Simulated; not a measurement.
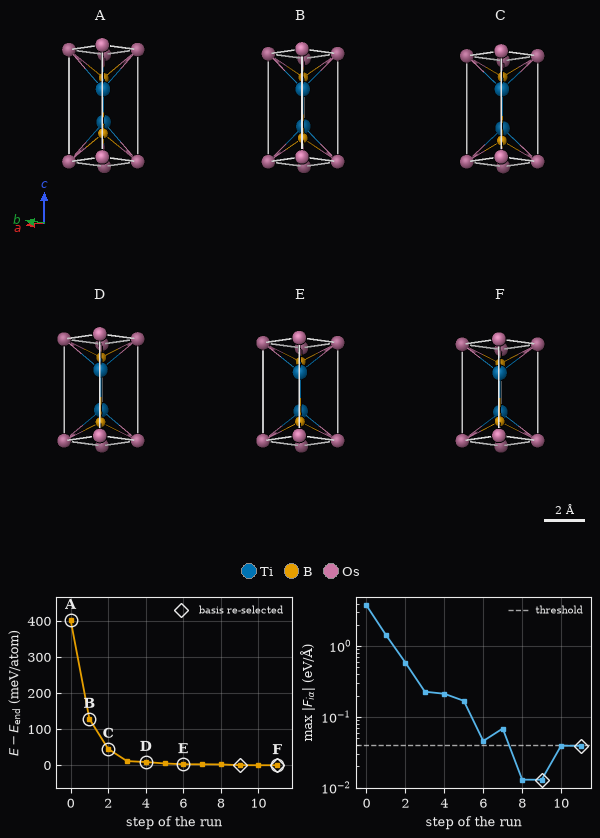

Frames of a relaxation of a crystal of Ti2B2Os (a generated structure, set up in P-3m1) (coarse preliminary run), marked on the history of the run. A ball-and-stick model of the cell of the calculation, seen from a free direction.

These are results of DFT PBE, scalar-relativistic, plane waves, PAW, not measurements. (plane-wave cutoff 420 eV; k-point mesh 6 × 6 × 4; occupations gaussian; smearing width 0.1 eV; no spin polarisation; cell and atoms relaxed; force threshold 0.04 eV/Å; at most 70 steps)

Question: Describe the path.

Answer: The largest moves relative to the cell, 0.27 Å, are those of B atoms. Largest moves by element: B 0.27 Å, Ti 0.26 Å. Os stays in place. The drawn cell changes as follows: a = b 3.465 → 3.797 Å (+9.6 %), c 5.668 → 4.880 Å (−13.9 %); the volume changes by +3.4 %. Some distances before and after: B–Ti 3.430 → 2.423 Å, Ti–Ti 2.506 → 2.847 Å, B–Ti 2.238 → 2.457 Å, Os–Ti 2.886 → 2.675 Å. New near contacts form, among them: B–Ti (3.43 → 2.42 Å). The space group stays P-3m1 (No. 164). The energy falls by 403 meV per atom in 9 accepted moves (11 points after the start). Largest force component: 3.8 eV/Å at the start, 0.039 eV/Å at the end. The pressure goes from 9.07 to 0.01 GPa. The SCF was repeated twice at an unchanged geometry on a basis and grid sized afresh for the cell, which shifted the energy by 2.0 meV per atom at most. Energy changes below include the shifts from bases selected anew. From step 0 to 1: B atoms move most (0.19 Å), volume −2.1 %, energy −275 meV per atom. From step 1 to 2: B atoms move most (0.11 Å), volume +2.6 %, energy −83.1 meV per atom. From step 2 to 4: B atoms move most (0.10 Å), volume +3.6 %, energy −36.5 meV per atom. From step 4 to 6: B atoms move most (0.06 Å), volume −0.9 %, energy −6.2 meV per atom. From step 6 to 11: B atoms move most (0.03 Å), volume +0.3 %, energy −2.7 meV per atom.

```tsv
step	E − E(0), meV/atom	largest force component, eV/Å	pressure, GPa	volume, Å³/atom	note
0	0.00	3.7580	9.07	11.785	
1	-274.54	1.4386	11.62	11.541	
2	-357.65	0.5854	6.51	11.843	
3	-391.53	0.2275	2.40	12.130	
4	-394.12	0.2127	-0.56	12.264	
5	-398.04	0.1692	0.24	12.179	
6	-400.35	0.0458	0.08	12.154	
7	-400.38	0.0687	0.04	12.147	
8	-400.76	0.0130	0.07	12.159	
9	-402.77	0.0130	0.36	12.159	same geometry, new basis
10	-403.01	0.0393	0.01	12.188	
11	-403.02	0.0391	0.01	12.188	same geometry, new basis
```

Run time: the PBE cell relaxation behind this (5 atoms in its input) took 59 s (wall time) on one thread of Arm Neoverse N1, with a peak memory of 0.37 GiB. The command was `dft run input.yaml --threads 1 --pin off --max-ram 2560MiB --backend cpu --events-out ev --progress --plain --runs-dir out`. The host was shared with other jobs. The program was a development build.
